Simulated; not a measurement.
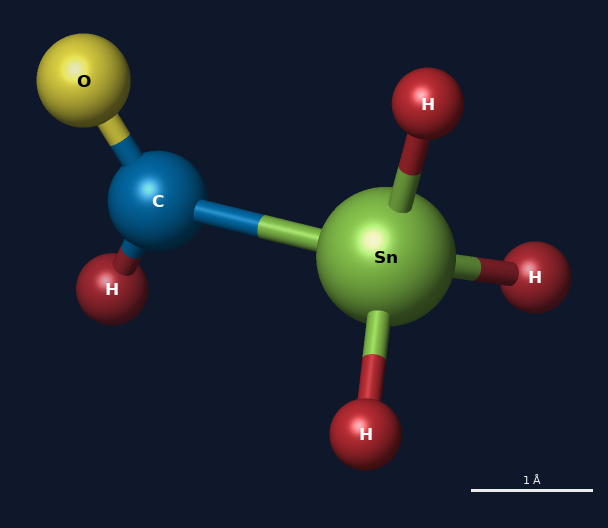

A ball-and-stick model of a molecule.

The geometry was computed by an optimisation with PBE0-D4/def2-TZVP. No frequency run is at hand to confirm it as a minimum.

What is the molecular formula?

CH4OSn, 7 atoms: 1 carbon, 4 hydrogen, 1 oxygen and 1 tin.

How many bonds of each kind are drawn?

3 Sn–H, 1 C–O, 1 C–Sn, 1 C–H. Sticks follow a distance rule.

Give the symmetry (Schoenflies symbol).

Cs.

How many sets of symmetry-equivalent atoms are there?

6: 1 O, 1 C, 1 Sn, 1 H, 2 H, 1 H.

The parts below concern this one geometry. Atoms keep their numbers from picture to picture.

**Geometry**

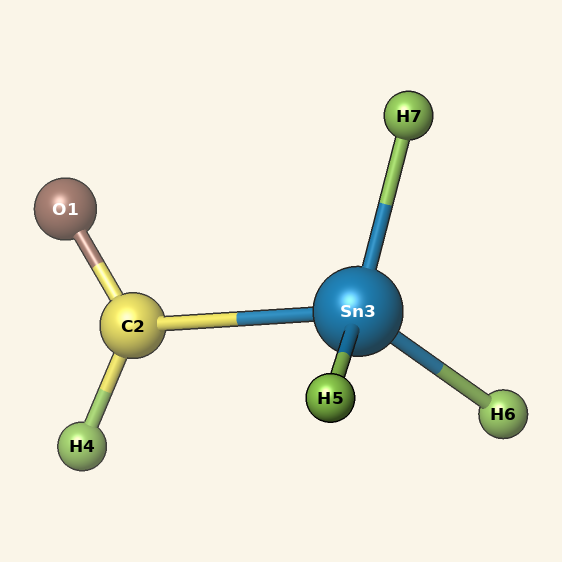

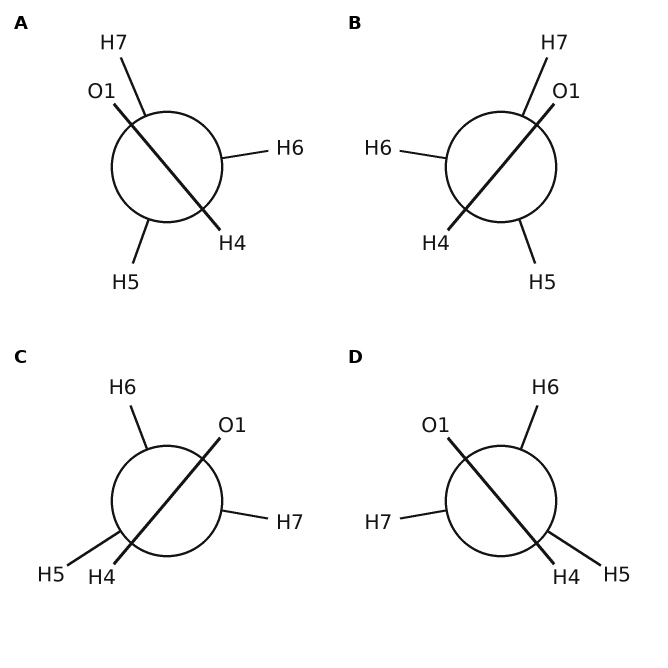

Atoms fade into the background with distance from the viewer. Bonds that would overlap in a projection are set slightly apart. No frequency run is at hand to confirm it as a minimum.

Which Newman projection shows the view along C2–Sn3, with C2 in front?

B. The torsion angle O1–C2–Sn3–H5 is 121°, anticlinal.

**Dipole moment**

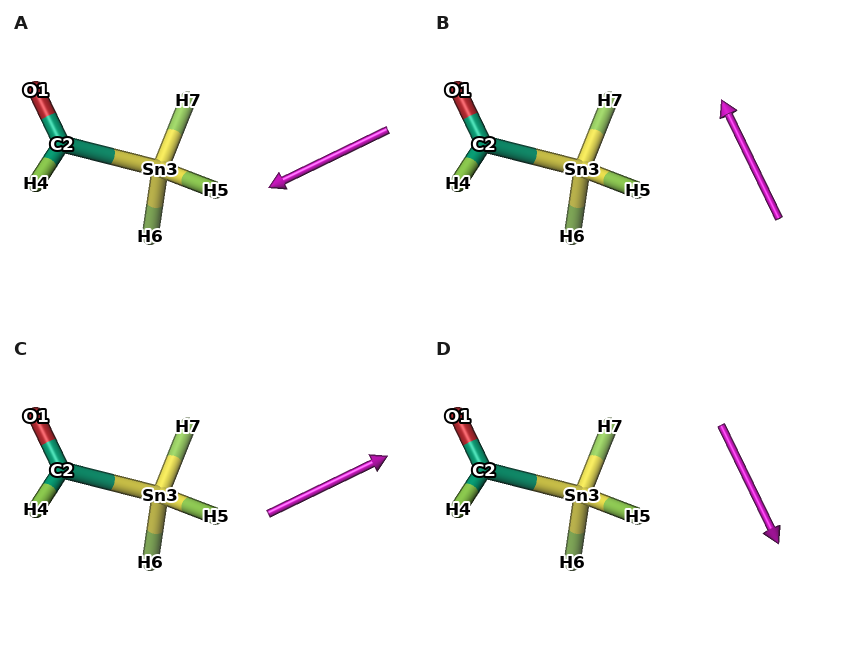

The same molecule four times, each with an arrow. No frequency run is at hand to confirm it as a minimum. Method: RKS PBE0-D4/def2-TZVP, core potentials on Sn.

Which arrow points along the dipole moment, from the negative to the positive end?

D. The dipole moment is 1.95 D; it points from the side of O1 to the side of H5, H6 (the outermost atoms at the two ends).

**Electronic properties**

No frequency run is at hand to confirm it as a minimum. Method: RHF-CCSD(T), frozen core/def2-TZVPP, core potentials on Sn.

What is the T1 diagnostic?

0.016.

**Charges**

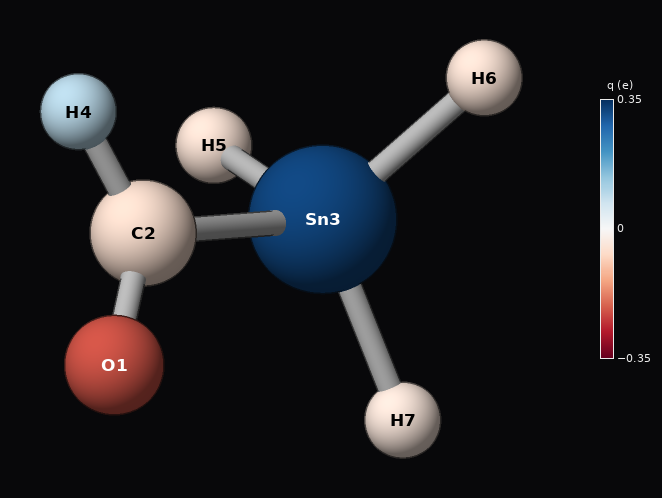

Atoms are coloured by their Mulliken charges. No frequency run is at hand to confirm it as a minimum. Method: RKS PBE0-D4/def2-TZVP, core potentials on Sn.

Which atom carries the highest charge (most positive or least negative)?

Sn3 (0.32 e).

And the lowest?

O1 (−0.22 e).

Give the Mulliken charges atom by atom.

```json
{"atom": "O1", "value (e)": "−0.22"}
{"atom": "C2", "value (e)": "−0.06"}
{"atom": "Sn3", "value (e)": "0.32"}
{"atom": "H4", "value (e)": "0.09"}
{"atom": "H5", "value (e)": "−0.05"}
{"atom": "H6", "value (e)": "−0.05"}
{"atom": "H7", "value (e)": "−0.04"}
```

Mulliken values depend strongly on the basis set and can even reverse the polarity of a bond.

Wall-clock times with 7 atoms in the input: CCSD(T)/def2-TZVPP, 57 s; PBE0-D4/def2-TZVP, 2.3 min. They ran on 2 threads of Intel Xeon Platinum 8259CL. Launch command: `dft run in.yaml --threads 2 --pin off --events-out ev --progress --plain --max-ram 4352MiB`. Each time covers all that its run computed. The hosts were shared, and the program was a development build.
